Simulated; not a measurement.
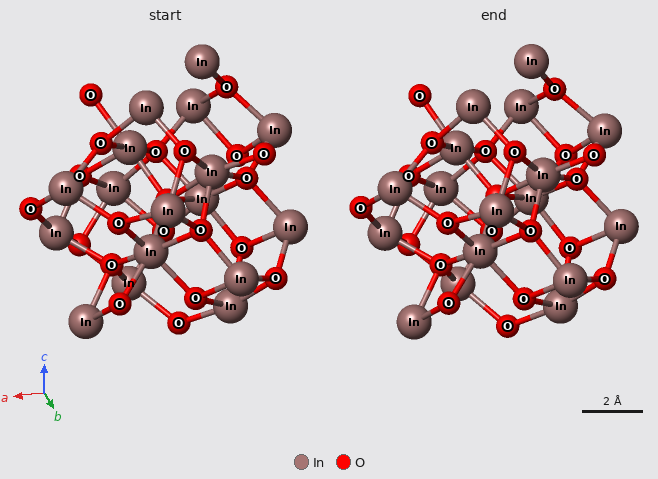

The structure of a defect cell of composition In$_{32}$O$_{47}$ before (left) and after (right) a relaxation, at one scale.

Style: ball-and-stick. Shown: the atoms within 5.0 Å of the atom that moves most (axes of the cell of the calculation), from a free direction.

Method: DFT, PBEsol, PAW, plane waves. Set-up: plane-wave cutoff 420 eV; k-point mesh 1 × 1 × 1; mesh shifted by (0.25, 0.25, 0.25); no spin polarisation; atoms relaxed in a fixed cell; force threshold 0.03 eV/Å; at most 80 steps.

### What changed between the two?

The largest move is that of an O atom, 0.14 Å along [−1 0 3]. By element the largest moves are O 0.14 Å, In 0.13 Å. The cell stays as it was. Near-neighbour distances that change, for instance: In–O 2.093 → 2.188 Å, In–O 2.116 → 2.192 Å, In–O 2.220 → 2.146 Å, In–O 2.069 → 2.137 Å. Bond angles that change, for instance: In–O–In 98.8° → 109.1°, In–O–In 98.4° → 106.6°, In–O–In 125.8° → 120.8°. The energy falls by 0.886 eV per cell of the calculation in 4 geometry steps. Largest force component: 1.1 eV/Å at the start, 0.011 eV/Å at the end. The run took 7.4 s on 1 × NVIDIA GB300 Max-Q with 8 threads of Arm Neoverse-V2, peak memory 2.1 GiB.
